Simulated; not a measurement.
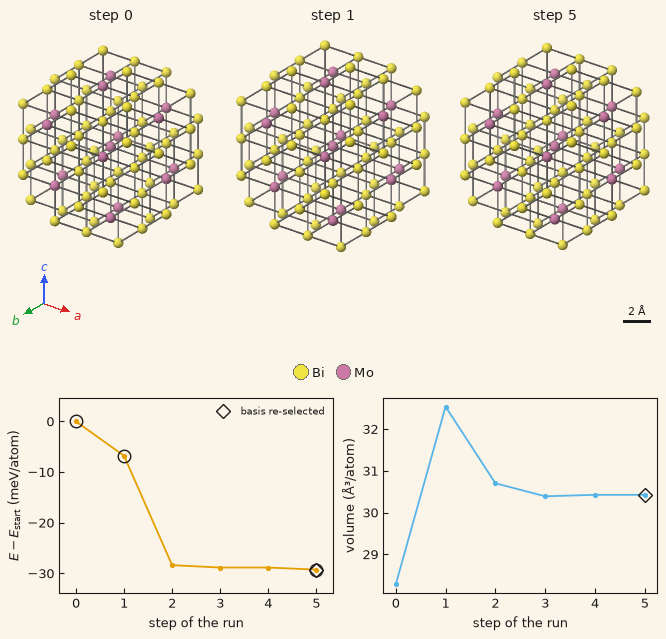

Frames of a relaxation of crystalline Bi₃Mo (a generated structure, set up in Im-3m), marked on the history of the run. Style: ball-and-stick. Shown: the conventional cell (2 times the calculation's cell), from a free direction. Lengths and directions refer to the drawn axes.

Theory: DFT PBE, scalar-relativistic, plane waves, PAW.

Input
```yaml
crystal:
  lattice:
    - [-3.0466764, 3.0466764, 3.0466764]
    - [3.0466764, -3.0466764, 3.0466764]
    - [3.0466764, 3.0466764, -3.0466764]
  atoms:
    - { symbol: Bi, position: [0.0, 0.5, 0.5] }
    - { symbol: Bi, position: [0.5, 0.0, 0.5] }
    - { symbol: Bi, position: [0.5, 0.5, 0.0] }
    - { symbol: Mo, position: [0.0, 0.0, 0.0], spin: 2.94 }
basis:
  ecutwfc: 420
kpoints:
  mp_grid: { grid: [12, 12, 12] }
hamiltonian:
  xc: pbe
scf:
  occupations: { method: gaussian, width: 0.1 }
output:
  forces: true
  stress: true
  eigenvalues: true
  populations: true
magnetization:
  spin_polarized: true
relax:
  adjacent_minimum: "off"
  f_tol: 0.01
  max_steps: 80
  cell: { stress_tol: 0.05 }
```

Command:
```bash
dft run input.yaml --threads 1 --pin off --max-ram 2560MiB --backend cpu --events-out ev --progress --plain --runs-dir out
```

What happens along the run?

Answer. The energy falls by 29.3 meV per atom in 4 accepted moves (5 points after the start). All forces vanish by symmetry, so only the cell relaxes. Pressure: 4.68 GPa at the start and −0.01 GPa at the end. At 1 point the geometry stayed and the basis and grid were re-selected for the new cell (energy shift of 0.4 meV per atom at most each time). No atom moves by more than 0.005 Å relative to the cell. The volume changes by +7.6 %, with a = b = c 6.093 → 6.244 Å (+2.5 %). Some distances before and after: Bi1–Bi2 3.047 → 3.122 Å, Bi1–Mo4 3.047 → 3.122 Å. The space group stays Im-3m (No. 229). The run took 3.7 min on 1 thread of Arm Neoverse V2, on a shared host, peak memory 0.72 GiB. From step 0 to 1: volume +15.1 %, energy −6.8 meV per atom. From step 1 to 5: volume −6.5 %, energy −22.5 meV per atom.
